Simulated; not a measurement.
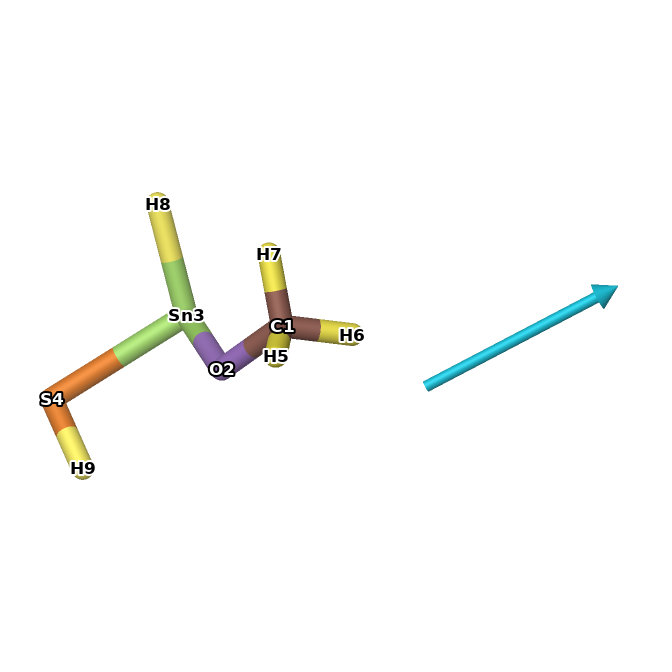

The arrow beside the molecule shows the direction of the dipole moment, from the negative to the positive end (its length means nothing). Charge 0, doublet. Computed geometry: PBE0-D4/def2-TZVP optimisation. No frequency run is at hand to confirm it as a minimum. Method: UKS PBE-D4/def2-TZVPP, core potentials on Sn.

Q: How large is the dipole moment?

A: 1.73 D; it points from the side of S4, H9 to the side of H6 (the outermost atoms at the two ends).

Run time: the PBE-D4/def2-TZVPP single point behind this (9 atoms in its input) took 8 s of wall time on 2 threads of AMD EPYC 7R13. The host was shared, so the time is rough. The program was a development build.
